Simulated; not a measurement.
System: the neutral protactinium atom, configuration [Rn] 5f2 6d1 7s2 (high spin). It is put inside a hard spherical wall of varying radius. All numbers are computed, not measured: scalar-relativistic Kohn-Sham, PBE, spin-polarised, spherical densities, finite nucleus (the in-house radial solver). Wanted, and plotted below: the pressure on the wall (left axis) and the energy above the free species (right axis).

The pressure grows from 0.0066 GPa at 12 bohr through 250 GPa at 4 bohr to 350000 GPa at 1.5 bohr, and the energy above the free species from 0.0110 eV through 36.2 eV to 3327 eV. The pressure is −dE/dV with V = 4πR³/3.

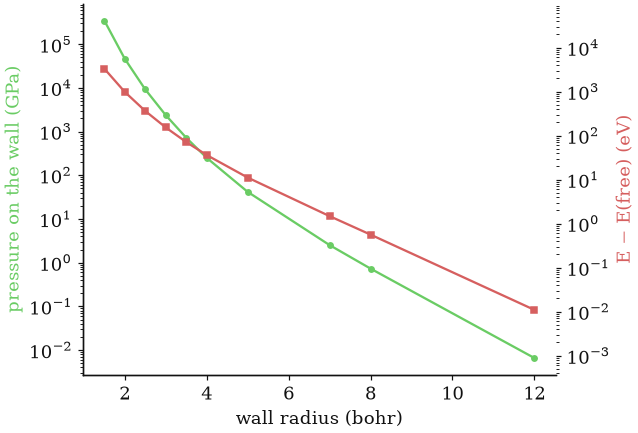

Time and hardware: 11 timed runs behind this took 0.24 to 0.27 s of wall time each (median 0.25 s), on one thread (processor not recorded).
